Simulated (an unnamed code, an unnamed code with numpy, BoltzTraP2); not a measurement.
# AsN (invented, wurtzite type): band edges, effective masses and transport, part 3 of 3

Wanted: the gap, valleys, effective masses and constant-relaxation-time transport of AsN (invented, wurtzite type).

unnamed code; DFT PBEsol, scalar-relativistic, plane waves, PAW.

So far, gap on the ground-state mesh (eV): step 3 (rough relaxation) 0.457; step 4 (relaxing the structure) 0.448; step 5 (tighter thresholds) 0.449. The relaxed cell has a = 3.817, c = 4.707 Å (conventional setting).

## 9. Effective masses

Central differences along 13 directions give the curvature at each extremum. Two step lengths are used, which the caption names.

File input.yaml:

```yaml
crystal:
  lattice:
    - [3.8166050102, 0.0, 0.0]
    - [-1.9083025051, 3.3052768951, 0.0]
    - [0.0, 0.0, 4.7070178974]
  atoms:
    - { symbol: As, position: [0.3333333333, 0.6666666667, -0.0123581314] }
    - { symbol: As, position: [0.6666666667, 0.3333333333, 0.4876418686] }
    - { symbol: "N", position: [0.3333333333, 0.6666666667, 0.3873581314] }
    - { symbol: "N", position: [0.6666666667, 0.3333333333, 0.8873581314] }
kpoints:
  mp_grid: { grid: [12, 12, 8] }
hamiltonian:
  xc: pbesol
scf:
  occupations: { method: gaussian, width: 0.01 }
  n_extra_bands: 10
output:
  eigenvalues: true
  eigenstates:
    kpoints:
      - [0.106328281, 0.106328281, 0.0]
      - [0.111187733, 0.103898554, 0.0]
      - [0.106328281, 0.11053669, 0.0]
      - [0.106328281, 0.106328281, 0.005993161]
      - [0.109764432, 0.107585999, 0.0]
      - [0.109764432, 0.10163441, 0.0]
      - [0.109764432, 0.104610205, 0.004237805]
      - [0.109764432, 0.104610205, -0.004237805]
      [... 98 more points cut here ...]
checkpoint:
  read: start.run
  write: ck
  compress: false
  write_wavefunctions: false
  write_every: 100000
```

Command:

```bash
$ dft run input.yaml --threads 2 --pin off --max-ram 5120MiB --backend cpu --events-out ev --progress --plain --runs-dir out
```

Numbers of over 12 decimals in the logs are rounded to 6 here.

The program printed:

```text
[...]
Crystal: 4 atoms, lattice volume = 59.379 Å³
Basis set: ecut = 420 eV, 1143 PW (Γ)
Bands: 30, of which v1, the nominal top of the filled ones, is band 20 counted from 1 (19 counted from 0)
Symmetry: 12 space group operations
[...]
k-points: 95 of 1152 (time reversal used)
[...]
SCF iter   2: F=-10379.779256 eV  HF=-10379.779256 eV  |F-HF|=7.28e-12  |Δ(HF+E_count)|=   5.69e-9  Δρ=3.69e-7  dr2=4.88e-11  ethr=1.00e-12  ⟨swp⟩=4.1  Hψ=8408  notcnv=0
SCF 1 converged in 2 iterations: F = -10379.779256 eV  dr2 = 4.88e-11
[...]
SCF converged after 2 iterations
Free energy (F): -10379.779256 eV
[...]
Internal energy: -10379.779256 eV  (E = F + TS)
E sigma→0 (E₀):  -10379.779256 eV
Fermi energy:    10.229145 eV
[...]
--- Band table (eV; the first three rows and the last of 95) ---
  k-point 0: bands = [... 16 lower, 4.6727, 6.1288, 7.1098, 7.1098, 10.6114, 10.6114, 13.5017, 13.5017, ... 6 higher]
  k-point 1: bands = [... 16 lower, 4.9172, 6.6509, 6.9883, 6.9883, 10.6728, 10.6728, 13.3190, 13.3190, ... 6 higher]
  k-point 2: bands = [... 16 lower, 5.6121, 6.6583, 6.6583, 7.5100, 10.8701, 10.8701, 12.8548, 12.8548, ... 6 higher]
  k-point 94: bands = [... 16 lower, 6.4124, 6.4124, 9.6124, 9.6124, 11.6975, 11.6975, 13.4424, 13.4424, ... 6 higher]
```

It took 16 s on 2 threads of Arm Neoverse V1, shared host; peak memory 0.43 GiB.

This step gave:

```
gap                             : 0.3838 eV
least direct gap at the extrema : 1.586 eV
```

Principal masses from central differences at 0.008 and 0.03 1/Å; none where several bands meet, where no mass tensor could be fitted or where the gap at the point is too small for a parabola. Band extrema:

```csv
band,point,k1,k2,k3,valleys in the zone,degeneracy,E - E_VBM (eV),direct gap there (eV),m1 (m_e),m2 (m_e),m3 (m_e),DOS mass of one valley (m_e),conductivity mass (m_e),non-parabolicity (1/eV)
conduction,"(0.11,0.11,0)",0.1063,0.1063,0,6,1,0.3838,2.28,0.958,1.07,1.52,1.16,1.14,-
valence,"(0.24,0.38,0)",0.2359,0.382,0,6,1,0,1.586,0.333,0.612,1.47,0.669,0.564,-
```

Cartesian directions of the cell. Directional masses, by row:

```csv
band,point,branch from the edge,offset from the edge (eV),m along 100 (m_e),m along 010 (m_e),m along 001 (m_e),m along 110 (m_e),m along 101 (m_e),m along 011 (m_e),m along 111 (m_e)
conduction,"(0.11,0.11,0)",1,0,1.04,0.984,1.53,0.966,1.24,1.19,1.1
valence,"(0.24,0.38,0)",1,0,0.327,0.59,1.53,0.443,0.534,0.847,0.569
```

The refined gap is 0.384 eV, 65 meV under the value on the ground-state mesh, which misses an extremum.

## 10. Transport from the interpolated bands

Boltzmann transport with one relaxation time: doping only moves the chemical potential, and τ drops out of the Seebeck and Hall coefficients.

This step: DFT PBEsol, scalar-relativistic, plane waves, PAW (unnamed code with numpy post-processing).

This step gave:

* hole density-of-states mass at 300 K: 2.5 m_e, all valleys
* electron density-of-states mass at 300 K: 4.29 m_e, all valleys; rough where light
* gap used: 0.3838 eV

Rigid bands, constant relaxation time; rows that the mesh does not resolve are left out; y agrees with x. Transport, by row, the first 40 of 48 rows:

```csv
T (K),"doping (cm^-3, + holes)",mu - E_VBM (eV),S x (uV/K),S z (uV/K),sigma/tau x (1/(Ω m s)),sigma/tau z (1/(Ω m s)),kappa_e/tau x (W/(m K s)),kappa_e/tau z (W/(m K s)),S² sigma/tau x (W/(m K² s)),S² sigma/tau z (W/(m K² s)),"R_H, B along z (cm³/C)",Lorenz number (1e-8 V²/K²),conductivity mass (m_e),minority/majority carriers,mean S with tau ~ 1/DOS (uV/K)
300,-1.00e21,0.4647,-93.4,-93.4,1.94e19,1.81e19,1.16e14,1.03e14,1.70e11,1.58e11,-0.00312,1.97,1.48,1.50e-9,-87.6
300,-3.00e20,0.4035,-182,-188.5,6.22e18,5.56e18,3.19e13,2.75e13,2.06e11,1.98e11,-0.0118,1.69,1.41,5.50e-8,-167.7
300,-1.00e20,0.3671,-271.6,-280.6,2.13e18,1.86e18,1.04e13,8.85e12,1.57e11,1.46e11,-0.0385,1.61,1.38,6.80e-7,-250.6
300,-3.00e19,0.3331,-373.4,-383.3,6.46e17,5.58e17,3.10e12,2.63e12,9.01e10,8.19e10,-0.132,1.59,1.37,8.40e-6,-349.3
300,-1.00e19,0.3039,-467.2,-477.5,2.16e17,1.86e17,1.07e12,8.85e11,4.72e10,4.24e10,-0.401,1.63,1.37,7.80e-5,-441.7
300,-3.00e18,0.2725,-566.6,-579.7,6.52e16,5.58e16,4.53e11,3.05e11,2.09e10,1.88e10,-1.32,2.17,1.36,8.70e-4,-537.5
300,-1.00e18,0.2442,-626.7,-661.9,2.23e16,1.89e16,5.27e11,2.16e11,8.77e9,8.27e9,-3.57,6.67,1.34,0.0078,-570.5
300,-1.00e17,0.1953,23.5,-398.7,6.69e15,3.81e15,1.44e12,6.52e11,3680000,6.05e8,11.9,68.6,-,0.34,263
300,1.00e17,0.1675,585.4,342.7,1.11e16,3.84e15,9.06e11,6.48e11,3.79e9,4.51e8,18.8,31.6,-,0.34,619.2
300,1.00e18,0.1185,588.7,593.8,6.60e16,1.92e16,4.65e11,2.35e11,2.29e10,6.78e9,3.63,2.57,0.563,0.0077,543.5
300,3.00e18,0.0901,498.6,511.3,1.96e17,5.69e16,1.01e12,3.68e11,4.88e10,1.49e10,1.22,1.77,0.565,8.70e-4,451.6
300,1.00e19,0.0583,395.9,409.6,6.52e17,1.90e17,3.21e12,1.10e12,1.02e11,3.18e10,0.365,1.68,0.566,7.60e-5,349
300,3.00e19,0.028,302.8,316.8,1.94e18,5.68e17,9.63e12,3.31e12,1.78e11,5.70e10,0.119,1.69,0.569,7.80e-6,256.9
300,1.00e20,-0.0097,204.4,219.1,6.33e18,1.89e18,3.23e13,1.13e13,2.65e11,9.06e10,0.0332,1.74,0.581,5.50e-7,161.7
300,3.00e20,-0.0554,123.1,141,1.77e19,5.56e18,9.59e13,3.54e13,2.68e11,1.10e11,0.00832,1.85,0.62,3.10e-8,90.6
300,1.00e21,-0.1406,51.1,77.8,4.70e19,1.87e19,3.06e14,1.27e14,1.23e11,1.13e11,0.00122,2.18,0.75,3.50e-10,48.3
600,-1.00e21,0.4487,-155.6,-147.4,1.94e19,1.74e19,2.27e14,1.73e14,4.69e11,3.77e11,-0.00353,1.86,1.51,4.70e-5,-144.1
600,-3.00e20,0.3603,-249.7,-247.5,5.95e18,5.34e18,7.17e13,5.15e13,3.71e11,3.27e11,-0.0116,1.88,1.47,8.70e-4,-235.2
600,-1.00e20,0.2969,-319.7,-332.2,2.06e18,1.82e18,5.14e13,2.71e13,2.11e11,2.01e11,-0.0317,3.64,1.43,0.0088,-292.8
600,-3.00e19,0.2366,-242,-350,8.16e17,6.42e17,8.84e13,3.85e13,4.78e10,7.86e10,-0.0308,15.8,-,0.087,-154.7
600,-1.00e19,0.1985,16.3,-204.2,6.47e17,3.98e17,1.08e14,5.70e13,1.72e8,1.66e10,0.0776,26.9,-,0.37,117.8
600,-3.00e18,0.1808,154.1,-70.8,6.87e17,3.61e17,1.03e14,6.22e13,1.63e10,1.81e9,0.13,25.7,-,0.74,227.6
600,-1.00e18,0.1754,189.9,-26.3,7.15e17,3.58e17,9.91e13,6.27e13,2.58e10,2.47e8,0.14,24.3,-,0.9,252.8
600,-1.00e17,0.173,204.9,-6,7.29e17,3.58e17,9.74e13,6.27e13,3.06e10,12700000,0.143,23.6,-,0.99,262.9
600,1.00e17,0.1725,208.2,-1.5,7.33e17,3.58e17,9.70e13,6.27e13,3.18e10,754000,0.143,23.4,-,0.99,265.1
600,1.00e18,0.1701,222.2,18.8,7.49e17,3.59e17,9.51e13,6.25e13,3.70e10,1.27e8,0.146,22.7,-,0.9,274.2
600,3.00e18,0.1647,250.4,62.8,7.92e17,3.64e17,9.08e13,6.18e13,4.96e10,1.43e9,0.149,20.8,-,0.74,291.8
600,1.00e19,0.1469,315.3,191.1,9.95e17,4.07e17,7.55e13,5.61e13,9.89e10,1.49e10,0.14,14.4,-,0.37,326.5
600,3.00e19,0.1083,344.2,323.1,1.86e18,6.72e17,5.28e13,3.83e13,2.20e11,7.02e10,0.0857,5.47,-,0.086,322.7
600,1.00e20,0.0458,277.3,298.8,5.47e18,1.93e18,6.58e13,3.19e13,4.20e11,1.72e11,0.0291,2.12,0.663,0.0083,247
600,3.00e20,-0.0236,191.7,217.9,1.55e19,5.72e18,1.70e14,6.87e13,5.71e11,2.71e11,0.00943,1.85,0.69,7.30e-4,166.2
600,1.00e21,-0.1312,109.2,129,4.57e19,1.97e19,6.02e14,2.34e14,5.45e11,3.27e11,0.00383,2.15,0.761,2.70e-5,95.1
900,-1.00e21,0.4206,-195,-178.7,1.99e19,1.67e19,4.27e14,2.65e14,7.57e11,5.34e11,-0.00372,2.2,1.5,0.0022,-172.3
900,-3.00e20,0.3055,-235,-252.1,6.62e18,5.45e18,3.89e14,1.86e14,3.65e11,3.46e11,-0.00813,5.73,-,0.031,-193.4
900,-1.00e20,0.2293,-92.9,-202.9,3.77e18,2.64e18,5.77e14,2.84e14,3.25e10,1.09e11,0.00508,15.7,-,0.2,-18.6
900,-3.00e19,0.1864,75.2,-70.6,3.66e18,2.11e18,5.94e14,3.43e14,2.07e10,1.05e10,0.0247,18,-,0.59,132.6
900,-1.00e19,0.1725,125.7,-14.7,3.84e18,2.07e18,5.71e14,3.49e14,6.06e10,4.49e8,0.0293,17,-,0.84,170.7
900,-3.00e18,0.1676,141.9,5.5,3.93e18,2.07e18,5.61e14,3.49e14,7.91e10,62700000,0.0304,16.5,-,0.95,182.3
900,-1.00e18,0.1662,146.4,11.3,3.95e18,2.07e18,5.57e14,3.49e14,8.47e10,2.64e8,0.0307,16.3,-,0.98,185.4
900,-1.00e17,0.1655,148.4,13.9,3.97e18,2.07e18,5.56e14,3.49e14,8.73e10,3.99e8,0.0308,16.2,-,1,186.7
```

Mean of the diagonal. Table of Seebeck coefficient by p-type doping:

```csv
p-type doping (cm^-3),300 K (μV/K),600 K (μV/K),900 K (μV/K)
1.0e17,504,138,104
1.0e18,590,154,106
3.0e18,503,188,111
1.0e19,400,274,127
3.0e19,308,337,168
1.0e20,209,284,240
3.0e20,129,200,234
1.0e21,60,116,157
```

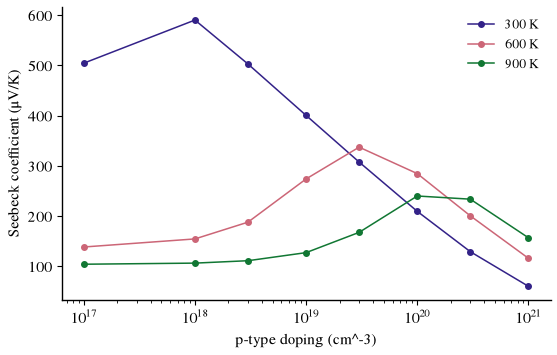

Seebeck coefficient, plotted against p-type doping.

Table of density of states by energy, zero at the valence-band maximum; read off at these points:

```csv
energy (eV),density of states (states/eV/cell)
-1.48,2.08
-1.40,1.77
-1.20,1.69
-1.00,1.51
-0.80,1.34
-0.60,1.04
-0.40,0.854
-0.20,0.593
0.00,0.06
0.20,0
0.40,0.432
0.60,0.948
0.80,1.36
1.00,1.62
1.20,1.68
1.40,1.89
1.60,3.38
1.80,3.99
```

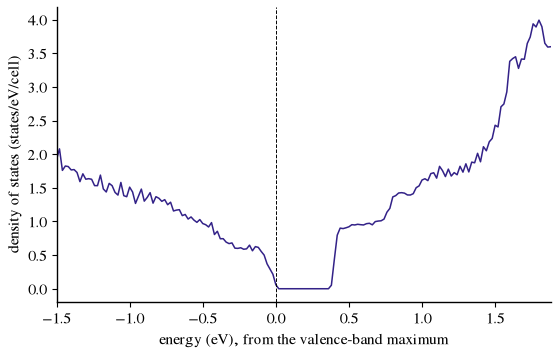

Density of states against energy.

The hot, lightly doped rows show conduction by both carriers. Its onset is set by the gap, which a semilocal level does not get right.

Settings: bands on 18×18×12 points, 1664 star functions (5 a point), sums on 105×105×72; no shift of the gap.

The thermal density-of-states mass of electrons, 4.3 mₑ, differs from 3.8 mₑ from the curvature and the valley count: higher valleys or non-parabolic bands add states within kT.

## 11. The same bands in BoltzTraP2

A public code on the same bands checks the own sums.

This step: DFT PBEsol, scalar-relativistic, plane waves, PAW; rigid bands, constant relaxation time (BoltzTraP2 26.3.1).

Command:

```bash
$ btp2 -vv -n 2 interpolate -m 5 -e -0.1 -E 0.1 boltztrap.boltztrap
$ btp2 -vv -n 2 integrate interpolation.bt2 250:800:250
```

The program printed:

```text
[... loader messages cut ...]
INFO    │ successfully loaded a VASP calculation
INFO    │ Fermi energy: 0.376253
INFO    │ Number of independent second-order linear response tensors: 2
INFO    │ Nvalence (before BANDANA) = 40.0
INFO    │ BANDANA output
INFO    │ 18 0.233871 0.361694 True
INFO    │ 19 0.255072 0.369078 True
INFO    │ 20 0.383428 0.452324 True
INFO    │ 21 0.389961 0.467037 True
INFO    │ 22 0.429890 0.515829 True
INFO    │ 23 0.429890 0.566398 True
INFO    │ Nvalence (after BANDANA chops off low and high lying bands) = 4.0
INFO    │ there are 259 irreducible k points in the input
INFO    │ 1295 irreducible k points have been requested
INFO    │ 24 unique rotations
INFO    │ 31080 total k points in the sphere
INFO    │ 1563 irreducible k points have been generated
INFO    │ the interpolation took 0.812 s
INFO    │ about to save the results to <dir>
INFO    │ saving the results took 0.0714 s
INFO    │ successfully loaded a BT2 calculation
INFO    │ Fermi energy: 0.376253
INFO    │ sucessfully loaded interpolation.bt2
INFO    │ rebuilding the bands took 0.893 s
INFO    │ computing the DOS took 0.254 s
INFO    │ smoothing the DOS took 0.000781 s
INFO    │ Temperatures: [250. 500. 750.]
INFO    │ Fermi level from DFT: 0.376253
INFO    │ Refined Fermi level: 0.376465
INFO    │ Intrinsic chemical potential for each T: [0.37646495 0.37646495 0.37549648]
INFO    │ Chemical potentials: [0.25582337 0.25621892 0.25661446 0.25701001 0.25740555 0.2578011
INFO    │  ...
INFO    │ computing the FD moments took 0.259 s
INFO    │ trace output file: interpolation.trace
INFO    │ conductivity/seebeck output file: interpolation.condtens
INFO    │ Hall coefficient output file: interpolation.halltens
INFO    │ JSON output file: interpolation.btj
```

Run time: 7 s. Hardware: 2 threads; peak memory 0.45 GiB; 8 s of CPU time.

Resolved: 1.6 or more steps of the interpolation mesh to the thermal or Fermi wavevector, and some 400 points in the thermal shell; interpolated between the rows of .condtens and .halltens to the stated doping; y agrees with x. Transport, by row:

```csv
T (K),"doping (cm^-3, + holes)",mu - E_VBM (eV),S x (uV/K),S z (uV/K),sigma/tau x (1/(Ω m s)),sigma/tau z (1/(Ω m s)),kappa_e/tau x (W/(m K s)),kappa_e/tau z (W/(m K s)),"R_H xyz, B along z (cm³/C)",resolved by the mesh
250,-1.00e21,0.466,-81.1,-81.2,1.96e19,1.82e19,9.87e13,8.97e13,-0.00308,yes
250,-3.00e20,0.4085,-164.8,-171.7,6.27e18,5.62e18,2.76e13,2.39e13,-0.012,no
250,-1.00e20,0.3764,-252.8,-263.4,2.17e18,1.88e18,8.95e12,7.55e12,-0.0398,yes
250,-3.00e19,0.3475,-353.8,-366,6.59e17,5.60e17,2.67e12,2.23e12,-0.138,yes
250,-1.00e19,0.3229,-447.6,-460.3,2.21e17,1.86e17,8.90e11,7.40e11,-0.419,yes
250,-1.00e18,0.2729,-644.1,-658,2.21e16,1.86e16,1.04e11,7.81e10,-4.2,yes
250,1.00e18,0.0932,571.7,582,6.68e16,1.89e16,2.94e11,9.47e10,4.01,no
250,1.00e19,0.0426,374.6,385.4,6.66e17,1.89e17,2.90e12,9.08e11,0.399,no
250,3.00e19,0.0167,282.7,293.2,1.99e18,5.68e17,8.73e12,2.74e12,0.131,no
250,1.00e20,-0.0167,187.7,196.9,6.49e18,1.90e18,2.87e13,9.43e12,0.036,no
250,3.00e20,-0.0591,106.3,121.2,1.84e19,5.56e18,8.46e13,3.03e13,0.00863,no
250,1.00e21,-0.1412,42.5,65.7,4.86e19,1.88e19,2.49e14,1.05e14,6.40e-4,no
500,-1.00e21,0.4554,-137.5,-132.7,1.93e19,1.76e19,1.86e14,1.51e14,-0.00341,yes
500,-3.00e20,0.3764,-232.6,-232.3,5.97e18,5.41e18,5.24e13,4.21e13,-0.0116,yes
500,-1.00e20,0.3219,-321.2,-324.8,2.02e18,1.82e18,2.14e13,1.51e13,-0.035,yes
500,-3.00e19,0.2681,-382.1,-411.6,6.41e17,5.61e17,2.09e13,9.62e12,-0.0983,yes
500,-1.00e19,0.2243,-246.1,-398.1,2.96e17,2.26e17,3.68e13,1.54e13,-0.0488,yes
500,-1.00e18,0.1812,188.8,-80.5,2.68e17,1.35e17,4.02e13,2.40e13,0.364,no
500,1.00e18,0.1667,302.9,83.7,3.16e17,1.37e17,3.47e13,2.37e13,0.407,no
500,1.00e19,0.126,404.6,361.1,6.71e17,2.32e17,2.04e13,1.54e13,0.249,yes
500,3.00e19,0.0815,354.8,369.3,1.76e18,5.80e17,1.95e13,1.08e13,0.0976,yes
500,1.00e20,0.0252,259.6,284,5.66e18,1.88e18,4.72e13,1.97e13,0.0285,yes
500,3.00e20,-0.036,171.7,198.5,1.61e19,5.63e18,1.40e14,5.62e13,0.00839,yes
500,1.00e21,-0.1354,90.2,113.7,4.60e19,1.94e19,4.98e14,1.99e14,0.00297,yes
750,-1.00e21,0.4358,-178.4,-165,1.95e19,1.70e19,3.03e14,2.09e14,-0.00368,yes
750,-3.00e20,0.3333,-259.2,-259.4,6.06e18,5.30e18,1.53e14,8.55e13,-0.011,yes
750,-1.00e20,0.2595,-233.1,-295.3,2.47e18,2.00e18,2.21e14,9.99e13,-0.0142,yes
750,-3.00e19,0.2036,-4.5,-173.7,1.77e18,1.13e18,2.91e14,1.54e14,0.0266,yes
750,-1.00e19,0.1821,110.5,-67.2,1.84e18,1.02e18,2.81e14,1.68e14,0.0472,no
750,-1.00e18,0.1701,165.2,-0.8,1.96e18,1.01e18,2.67e14,1.70e14,0.0542,no
750,1.00e18,0.1677,175,12.6,2.00e18,1.01e18,2.63e14,1.70e14,0.0551,no
750,1.00e19,0.1557,218.2,78,2.19e18,1.04e18,2.44e14,1.66e14,0.0575,no
750,3.00e19,0.1339,268.3,177.3,2.73e18,1.17e18,2.07e14,1.50e14,0.054,yes
750,1.00e20,0.0765,282.7,278.7,5.62e18,2.16e18,1.54e14,9.94e13,0.0302,yes
750,3.00e20,-0.0026,216.4,236.4,1.51e19,5.86e18,2.36e14,1.03e14,0.0116,yes
750,1.00e21,-0.1225,133.3,146.9,4.58e19,1.99e19,7.51e14,2.85e14,0.00489,yes
```

## 12. Outcome

```
gap                                                      : 0.384 eV, indirect
valence-band maximum                                     : k = (0.24, 0.38, 0)
conduction-band minimum                                  : k = (0.11, 0.11, 0)
electron masses (mₑ)                                     : 0.958, 1.07, 1.52
electron valleys                                         : 6
hole masses (mₑ)                                         : 0.333, 0.612, 1.47
hole valleys                                             : 6
Seebeck coefficient at 300 K, n-type 1e19 cm⁻³ (x, y, z) : -467, -467, -478 µV/K
Seebeck coefficient at 300 K, p-type 1e19 cm⁻³ (x, y, z) : 396, 396, 410 µV/K
```

AsN (invented, wurtzite type) has an indirect gap of 0.38 eV at this level, from k = (0.24, 0.38, 0) to k = (0.11, 0.11, 0), with conductivity masses of 1.1 mₑ (from the curvature) for electrons and 0.56 mₑ for holes. The conduction valley is anisotropic: its heaviest mass is 1.6 times its lightest. At 1e20 cm⁻³ and 300 K the power factor over τ is larger for holes, by a factor of 1.3; equal relaxation times are assumed, which favours heavy bands. At low doping and high temperature, carriers excited across this gap cut the Seebeck coefficient and raise the Lorenz number. Semilocal functionals usually give gaps that are too small, and light masses that are too light along with them. Spin–orbit coupling is left out, which can shift and split bands of the heavier elements. The structure was built on a prototype and is not known to exist; its stability against other structures was not tested. The strained cells run in the unnamed code gave a negative elastic constant or turned metallic, so no strain derivatives are taken from them. A zone-centre mode is imaginary: this structure is unstable and would distort. An elastic constant combination is negative: this structure is mechanically unstable. Heavy hole masses rest on level differences of a few meV, which the changing plane-wave count disturbs at this cutoff; they can be off by a quarter.

[Launcher and loader lines and one remark on files are left out of these logs.]

[Logs are printed without paths, hosts, clocks, repeated set-up lines and the standing remarks that a program may print on its own settings, such as how far it seeks lower states.]

[Hosts, paths, dates, database ids (printed as entryN), source tags and the programs' standing remarks are cut or masked in the printed files.]
